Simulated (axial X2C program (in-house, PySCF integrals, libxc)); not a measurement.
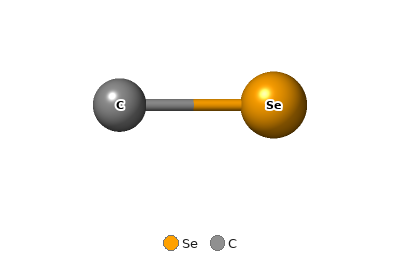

**Figure 1.** The molecule at the reference distance of 1.627 Å.

## Relativistic diatomic calculation for SeC⁺

SeC⁺, single determinant with M_S = 1/2 and |Λ| = 1 (not the lowest found). Computed at this level: PBE0, spin-free X2C-1e, Se dyall-cv3z, C dyall-v3z (cores contracted) (axial X2C program (in-house, PySCF integrals, libxc)).

Input:
```
{"zs": [34, 6], "q": 1, "bas": ["dyall-cv3z", "dyall-v3z"], "levels": ["PBE0", "HF", "B97-3"], "cc": true, "r0": 1.74, "thr": -2.0, "nmax": 90, "npts": 10, "nst": 2, "ntry": 6}
```

The line is the task of a batch: nuclear charges, charge, bases, the levels to run, a first guess of the distance and further settings. This report covers PBE0 without spin-orbit coupling. The log is that of the reference distance 1.627 Å, started from orbitals converged before.

Hardware: 1 thread of Arm Neoverse V2, 24 GiB of memory available, shared host.

The run was one of a batch that the task file lists, launched with:
```bash
python <driver script> task.json out
```

Log:
```
spin-free X2C-1e  PBE0
basis functions 144  fitting functions 845  grid points 5070
iter        total energy     max residual
   1      -2467.209247974     7.41e-06
   2      -2467.209247975     6.27e-06
converged
one-electron -3548.59086759  Coulomb 1108.37959745  exact exchange -22.91950723  xc functional -70.42890148  nuclear repulsion 66.35043087
```

The points of the curve:

| R (Å) | E (hartree) | dipole (D; origin at the first atom, positive when the second is positive) | highest filled (eV) | lowest empty (eV) |
| --- | --- | --- | --- | --- |
| 1.415 | −2467.091826 | −0.75 | −15.63 | −16.11 |
| 1.481 | −2467.146199 | −0.45 | −15.81 | −15.74 |
| 1.529 | −2467.174803 | −0.20 | −15.93 | −15.47 |
| 1.578 | −2467.195276 | 0.06 | −16.04 | −15.22 |
| 1.627 | −2467.209248 | 0.33 | −16.15 | −14.98 |
| 1.684 | −2467.219063 | 0.65 | −16.26 | −14.70 |
| 1.741 | −2467.223472 | 0.97 | −16.34 | −14.45 |
| 1.814 | −2467.223221 | 1.39 | −16.42 | −14.14 |
| 1.904 | −2467.216649 | 1.90 | −16.09 | −13.79 |

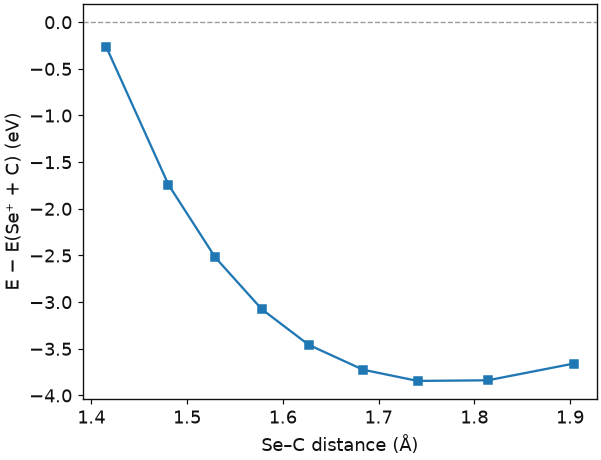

**Figure 2.** Energy at 9 bond lengths, for one set of occupations held fixed; the line joins the points. A polynomial of degree 6 through 8 points gives rₑ = 1.773 Å, ωₑ = 874.6 cm⁻¹, ωₑxₑ = 4.3 cm⁻¹ and Bₑ = 0.5139 cm⁻¹. The minimum lies 3.86 eV below Se⁺ + C, each computed as one determinant at the same level.

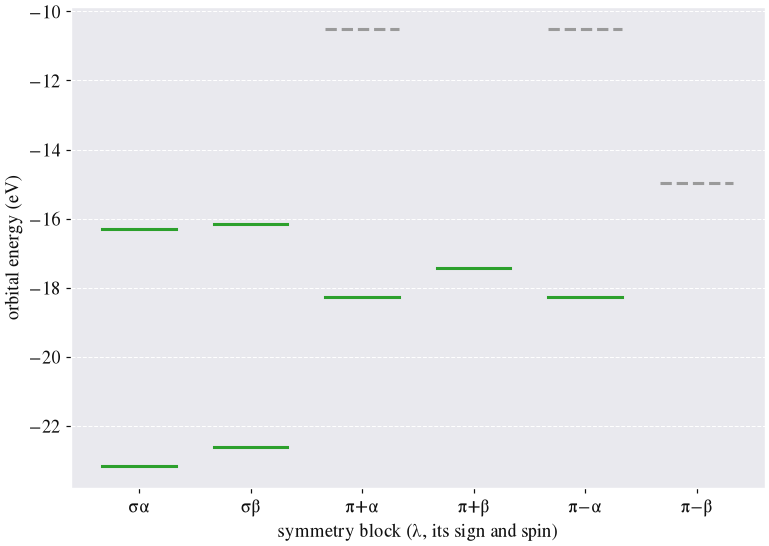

**Figure 3.** Orbital energies near the frontier at 1.63 Å, filled (solid) and empty (dashed); a label such as π−α means λ = −1 and α spin. The highest filled orbital (σβ; 52 % C p, 25 % C s) lies at −16.15 eV, the lowest empty one (π−β; 62 % Se p, 33 % C p) at −14.98 eV.

Summary:

- outcome: converged
- bond length rₑ: 1.773 Å
- ωₑ: 874.6 cm⁻¹
- energy at the minimum: −2467.22406 hartree
- depth below the fragments: 3.86 eV
- largest ⟨S²⟩ along the curve: 0.77
- wall time: 3.8 s
- peak memory: 0.54 GiB

Notes:

Caveats: 9 of the 10 points asked for were kept; at some distances an empty level lies below a filled one, since the occupations are held fixed.
